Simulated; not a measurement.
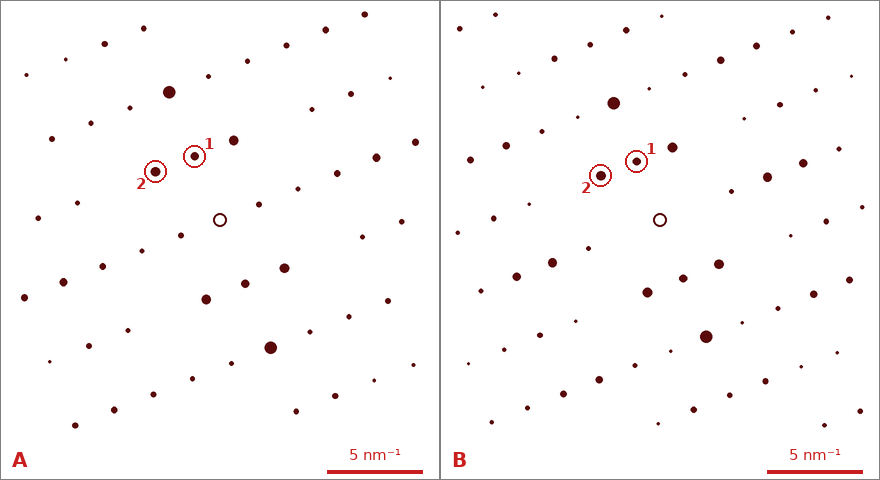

Kinematic electron diffraction patterns (300 kV, B = 0.5 Å², same scale) along [110] of the run's own cell, for the start and the end of one relaxation of CrCu2O4 with DFT, PAW plane waves, pbe+U. k mesh 5×5×5. The start is a generated model structure, and the relaxation ends in the nearest stationary point of its symmetry, not necessarily the ground state. Spot 1 is -1 1 0 and spot 2 is -1 1 1 in both.

Start structure:

```
CELL_PARAMETERS angstrom
0.00000 3.90698 3.90698
3.90698 0.00000 3.90698
3.90698 3.90698 0.00000
ATOMIC_POSITIONS crystal
Cr 0.12500 0.12500 0.12500
Cr 0.87500 0.87500 0.87500
Cu 0.50000 0.50000 0.50000
Cu 0.00000 0.50000 0.50000
Cu 0.50000 0.50000 0.00000
Cu 0.50000 0.00000 0.50000
O 0.26390 0.26390 0.26390
O 0.29170 0.73610 0.73610
O 0.26390 0.26390 0.70830
O 0.73610 0.29170 0.73610
O 0.70830 0.26390 0.26390
O 0.73610 0.73610 0.73610
O 0.26390 0.70830 0.26390
O 0.73610 0.73610 0.29170
```

Which pattern belongs to the start structure, and which to the relaxed one?

A is the start: its cell gives d(1) = 2.763 Å, d(2) = 2.356 Å and an angle of 31.5°. B is the relaxed structure, with d(1) = 3.018 Å (+9.3 %), d(2) = 2.574 Å (+9.3 %) and 31.5°.

Name reflections whose intensity changes strongly on relaxation.

0 0 1 fades out of sight; 0 0 3 goes from 6.9 to 28 % of the strongest spot; 2 -2 3 goes from 3.1 to 11 % of the strongest spot.

Summarise the relaxation behind the change.

The volume changed by +30.4 % to 11.11 Å³ an atom; with the mean shift removed, the atoms moved by up to 0.37 Å relative to the cell (O most); the space group stayed Fd-3m (No. 227); the free energy fell by 720 meV an atom. Relaxed cell: a = 6.037 Å, b = 6.037 Å, c = 6.037 Å, α = 60.00°, β = 60.00°, γ = 60.00°.

The run behind this (14 atoms in its input) took 17 min (wall time) on 2 threads of Intel Xeon Platinum 8375C (Ice Lake), with a peak memory of 1.3 GiB. The command was `dft run input.yaml --threads 2 --pin off --max-ram 4096MiB --backend cpu --events-out ev --progress --plain --runs-dir out`. The host was shared with other jobs. The program was a development build.
